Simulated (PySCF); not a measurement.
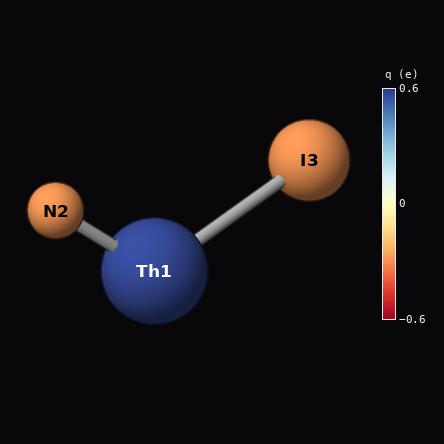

Atoms are coloured by their Mulliken charges. Charge 0, singlet. Computed geometry: B3LYP/RSC97/def2-SVP with core potentials optimisation. Properties computed with RKS-based B3LYP, Th Stuttgart RSC 1997 with ECP60, N def2-SVP, I def2-SVP with ECP28; scalar-relativistic core potentials; density fitting (PySCF 2.14.0).

Give the Mulliken charges atom by atom.

```tsv
atom	value (e)
Th1	0.55
N2	−0.28
I3	−0.28
```

Mulliken values depend strongly on the basis set and can even reverse the polarity of a bond. The search tried a few shapes and spins; others may lie lower.

The PySCF run behind this (3 atoms in its input) took 47 s on 4 threads (processor not recorded).
